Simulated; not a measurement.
# Nd4S: from a guess to a relaxed structure

Where does this trial cell of Nd4S go when cell and atoms are let free?

Program: an electronic-structure code. Level of theory: DFT PBE, scalar-relativistic, plane waves, PAW; 4f electrons in the core of a trivalent norm-conserving potential. These are calculated values, not measurements.

2 further runs of the same task are left out: 1 that didn't finish, 1 set aside as unsound or not needed.

## 1. Starting point

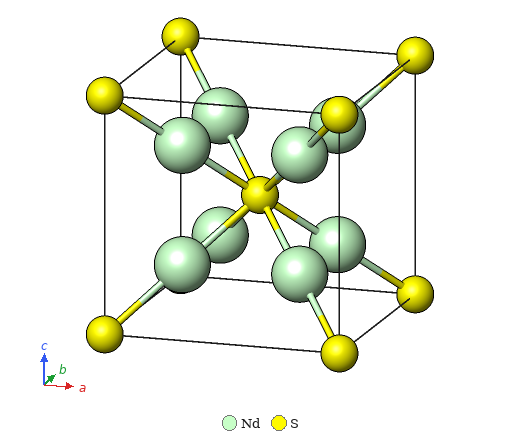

Start, viewed slightly off an axis; neodymium light green, sulfur yellow. Atoms on the faces are drawn again on the opposite ones. The cell drawn here is the conventional one.

As a file:

```cif
data_structure
_symmetry_space_group_name_H-M 'Im-3m'
_symmetry_Int_Tables_number 229
_cell_length_a 6.4110
_cell_length_b 6.4110
_cell_length_c 6.4110
_cell_angle_alpha 90.000
_cell_angle_beta 90.000
_cell_angle_gamma 90.000
_cell_volume 263.49
loop_
_atom_site_label
_atom_site_type_symbol
_atom_site_symmetry_multiplicity
_atom_site_Wyckoff_symbol
_atom_site_fract_x
_atom_site_fract_y
_atom_site_fract_z
_atom_site_occupancy
Nd1 Nd 8 c 0.25000 0.25000 0.25000 1
S1 S 2 a 0.00000 0.00000 0.00000 1
```

Recipe of the guess: species swapped into a database cell of Hg4Pt (Im-3m, No. 229), with Nd on the Hg sites and S on the Pt sites. The dimensions are guesses.

## 2. A first look at the guess

input.yaml reads:

```yaml
crystal:
  lattice:
    - [-3.20547902, 3.20547902, 3.20547902]
    - [3.20547902, -3.20547902, 3.20547902]
    - [3.20547902, 3.20547902, -3.20547902]
  atoms:
    - { symbol: Nd, position: [0.5, 0.5, 0.5] }
    - { symbol: Nd, position: [0.5, 0.0, 0.0] }
    - { symbol: Nd, position: [0.0, 0.0, 0.5] }
    - { symbol: Nd, position: [0.0, 0.5, 0.0] }
    - { symbol: S, position: [0.0, 0.0, 0.0] }
basis:
  ecutwfc: 660
kpoints:
  mp_grid: { grid: [4, 4, 4] }
hamiltonian:
  xc: pbe
  pseudopotentials:
    kind: paw
    paw: { Nd: "pseudopotentials/pbe/nc/lanthanide_3plus/Nd.nc.paw" }
scf:
  occupations: { method: gaussian, width: 0.1 }
  lower_state_search: "off"
output:
  forces: true
  stress: true
  eigenvalues: true
```

Run with:

```sh
> dft run input.yaml --threads 1 --pin off --max-ram 2560MiB --backend cpu --events-out ev --progress --plain --runs-dir out
```

Further runs follow: coarse relaxation; final relaxation.

**Question.** What will these runs give? Wanted: conventional cell; volume; energy over the elements; gap on the mesh.

**Answer**, as computed:

```
                              quantity                                                                      value
symmetry at the end (tolerance 0.05 Å)                                                space group Im-3m (No. 229)
                     conventional cell  a = 6.795 Å, b = 6.795 Å, c = 6.795 Å, α = 90.00°, β = 90.00°, γ = 90.00°
                                volume                                                              31.37 Å³/atom
              energy over the elements                                                              -0.36 eV/atom
                       gap on the mesh                                                               none (metal)
```

What this shows: The space group Im-3m (No. 229) is kept, and the volume per atom grows by 19.1 % from the first guess. A negative formation energy is needed for stability but isn't enough; other structures and compounds were not set against it here. No finished test with a distortion of lower symmetry is shown, so the end may be a saddle point. Spin-orbit coupling is left out for Nd. The lanthanide's 4f electrons sit in the core of its potential, so it is trivalent by construction and shows no f bands or moments.

Wall time of the runs with 5 atoms in the input, where recorded: PBE single point, 3.5 s; PBE cell relaxation (2 runs), 16 to 63 s each. They ran on one thread of Arm Neoverse V1. Each time covers all that its run computed. The hosts were shared, and the program was a development build.
